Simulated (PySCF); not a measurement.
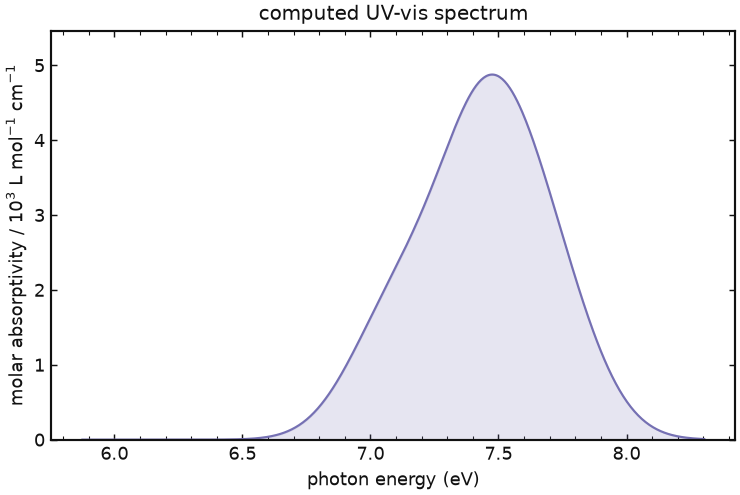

Computed absorption of CH₉ClSi₃, SMILES [SiH3]C([SiH3])[SiH2]Cl. Vertical TDDFT excitations, B3LYP/def2-SVPD (IEF-PCM acetone), PySCF 2.14.0, at a PBE0-D3(BJ)/def2-SVP geometry (no frequency check). The lowest 6 singlet states are shown; each is broadened by a Gaussian of 1/e half-width 0.25 eV.

Question: Which of the computed transitions is the brightest, and what character does the calculation give it?

Answer: S3 at 7.42 eV (167 nm), f = 0.037, mixed, the largest part being HOMO−2 → LUMO (48 %).

Question: Where is the lowest singlet, and is it bright?

Answer: S1 lies at 7.08 eV (175 nm) with f = 0.021, mainly HOMO → LUMO (97 %); it is weak.

Known limits of this run: one conformer of a flexible molecule; core orbitals are frozen in the response.

The TDDFT B3LYP/def2-SVPD run behind this (14 atoms in its input) took 25 s (wall time) on one thread of Arm Neoverse V1, with a peak memory of 0.87 GiB. The host was shared, so the time is rough.
